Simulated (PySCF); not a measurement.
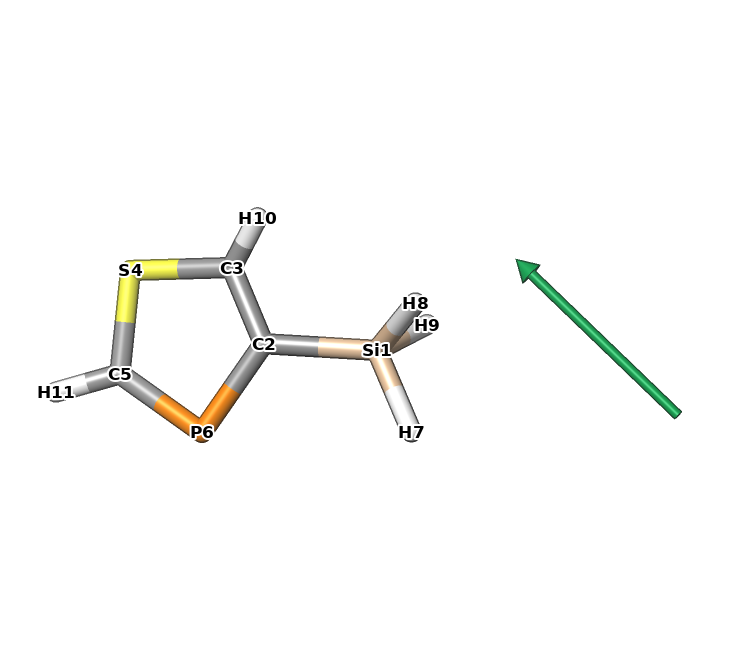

The arrow beside the molecule shows the direction of the dipole moment, from the negative to the positive end (its length means nothing). Geometry: a frame of a GFN2-xTB molecular-dynamics simulation, not a minimum. Method: PBE0/pcSseg-1, gas phase (PySCF 2.14.0).

### How large is the dipole moment?

2.04 D; it points from the side of H7 to the side of S4 (the outermost atoms at the two ends).

The PBE0/pcSseg-1 NMR shielding run behind this (11 atoms in its input) took 40 s of wall time on one thread (processor not recorded).
